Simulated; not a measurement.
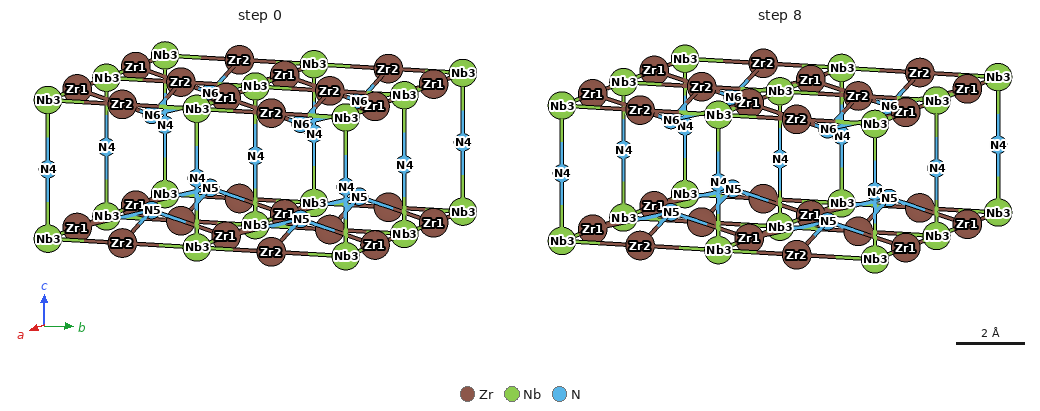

The structure of a crystal of Zr$_{2}$NbN$_{3}$ (a generated structure, set up in P4/mmm) (coarse preliminary run) before (left) and after (right) a relaxation, at one scale.

The picture is a ball-and-stick view of the cell of the calculation, repeated 2 × 2 × 1 with one cell outlined, seen slightly off an axis.

These are results of an electronic-structure code, DFT PBE, scalar-relativistic, plane waves, PAW, not measurements. (plane-wave cutoff 420 eV; k-point mesh 4 × 4 × 4; occupations gaussian; smearing width 0.1 eV; no spin polarisation; cell and atoms relaxed; force threshold 0.04 eV/Å; at most 70 steps)

Q: What changed between the two?

A: The largest moves relative to the cell, 0.013 Å, are those of N5 and N6. N6 goes along −c. Zr and Nb stay in place. Cell: a = b 4.753 → 4.996 Å (+5.1 %), c 4.164 → 4.066 Å (−2.3 %). Volume +7.9 %. Some distances before and after: Zr1–Zr2 3.361 → 3.532 Å, Zr1–Nb3 2.376 → 2.498 Å, Zr1–N5 2.464 → 2.581 Å, Nb3–N4 2.082 → 2.033 Å. The space group stays P4/mmm (No. 123). Over 6 accepted moves (8 points after the start) the energy falls by 78.6 meV per atom. The largest force component goes from 1.5 to 0.001 eV/Å. Pressure: 11.13 GPa at the start and 0.02 GPa at the end. At 2 points the geometry stayed and the basis and grid were re-selected for the new cell (energy shift of 4.4 meV per atom at most each time). Cost: 48 s on 1 thread of Intel(R) Xeon(R) Platinum 8175M CPU @ 2.50GHz (Skylake/Cascade Lake), with other jobs on the host, peak memory 0.47 GiB.

Limits of the set-up: the k-point mesh may be coarse for a cell with partly filled bands.
